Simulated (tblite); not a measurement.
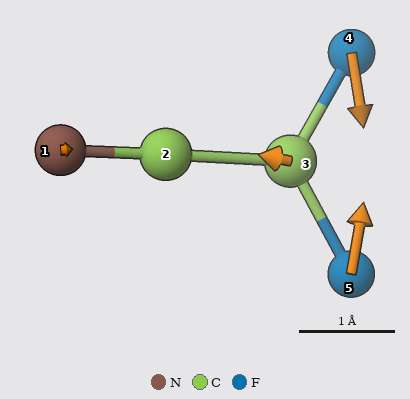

This is a relaxation of C2NF2 (multiplicity 2). The starting structure is drawn; orange arrows show the displacements, magnified 10 times. The two geometries are superimposed by the best rigid fit.

A ball-and-stick model, seen at a tilt.

The calculation used GFN2-xTB geometry optimisation, gas phase (tblite). 

**Atoms of which element are displaced furthest, and by how much?**

Fluorine: up to 0.082 Å, against 0.039 Å for carbon.

**Describe the change and its energy.**

The largest move after the best rigid fit is that of F4, 0.082 Å. By element the largest moves are F 0.082 Å, C 0.039 Å, N 0.014 Å. Near-neighbour distances that change, for instance: C3–F4 1.364 → 1.319 Å, C2–C3 1.401 → 1.366 Å, C3–F5 1.353 → 1.319 Å, N1–C2 1.175 → 1.159 Å. Among the angles between lasting bonds that change: F4–C3–F5 119.8° → 112.4°, C2–C3–F4 119.7° → 123.9°, C2–C3–F5 120.6° → 123.8°. Over 7 geometry steps the energy falls by 4.01 kcal/mol. The run took 0.06 s on 1 thread of Intel(R) Xeon(R) Processor @ 2.50GHz, on a shared host.
